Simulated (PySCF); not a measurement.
```xyz
36

O    -4.3719   -0.1496    3.2379
S    -3.8826   -0.4538    1.9010
O    -4.8916   -0.8725    0.9511
Si   -2.3491   -2.0477    2.0524
C    -3.3222    1.2341    1.2790
C    -2.2009    1.1377    0.2860
S    -2.5809   -0.2186   -0.8526
O    -2.3787   -1.4690   -0.1267
O    -3.8088   -0.0071   -1.5414
C    -1.3009   -0.2578   -2.1923
C    -0.0501   -0.9589   -1.7415
S     0.9080    0.1855   -0.6785
O     0.6168    1.5292   -1.1023
O     0.6372   -0.1209    0.7000
C     2.6581   -0.1679   -1.0095
C     3.4832    0.6594   -0.0336
O     4.8331    0.4019   -0.2289
Si    6.1017    0.9696    0.6208
H    -2.7913   -3.2437    1.3555
H    -2.5290   -2.3328    3.4899
H    -1.0573   -1.3818    1.9614
H    -3.0501    1.7972    2.1676
H    -4.2292    1.6384    0.8356
H    -1.2546    0.8753    0.7515
H    -2.0790    2.0357   -0.3195
H    -1.7927   -0.7686   -3.0183
H    -1.0945    0.7751   -2.4649
H     0.5915   -1.2287   -2.5774
H    -0.2898   -1.8298   -1.1352
H     2.8212   -1.2304   -0.8513
H     2.8720    0.1120   -2.0372
H     3.2659    1.7222   -0.1950
H     3.1809    0.4025    0.9884
H     6.0038    0.5741    2.0273
H     7.1547    0.2946   -0.1178
H     6.1666    2.4312    0.5500
```

Geometry: GFN2-xTB.

Method: PySCF 2.14.0, PBE0/6-31G*, SCF density, gas phase, non-relativistic.

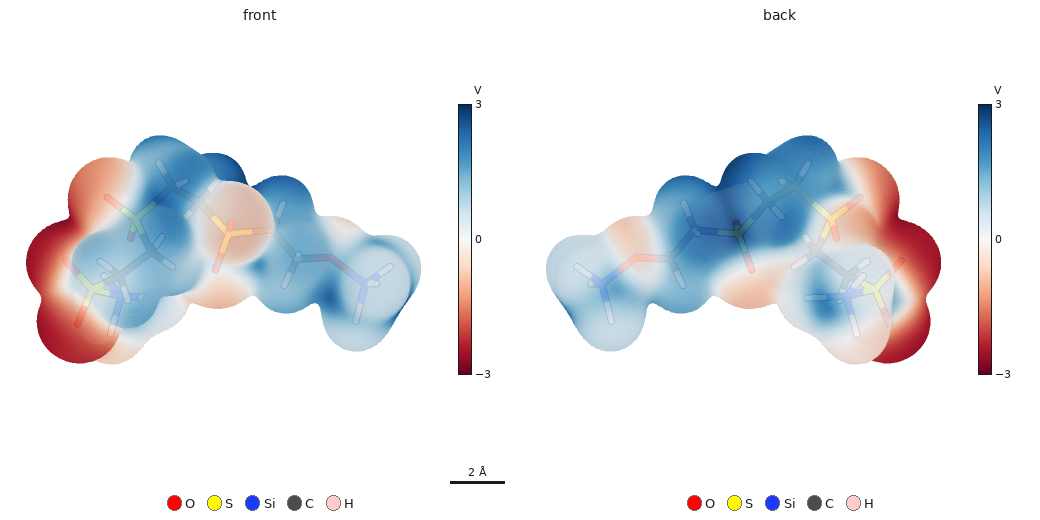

C₆H₁₈O₇S₃Si₂ (SMILES O=S(=O)([SiH3])CCS(=O)(=O)CCS(=O)(=O)CCO[SiH3]). The electrostatic potential painted on the density surface at 0.004 e/bohr³, seen from the front and from behind; the colour scale runs from red (negative) to blue (positive).

Question: Describe the electrostatic potential map.

Answer: The most negative region (about −2.6 V) lies over O3 and O9, the most positive (about +2.8 V) over the C, H, S and Si atoms.

Question: How polar is the molecule by this calculation?

Answer: Its dipole moment is 11.51 D.

Time and hardware: the PBE0/6-31G* NMR shielding run behind this (36 atoms in its input) took 5.1 min of wall time on one thread of Intel Xeon Platinum 8375C, with a peak memory of 2 GiB. The host was shared with other jobs, which can slow a run.
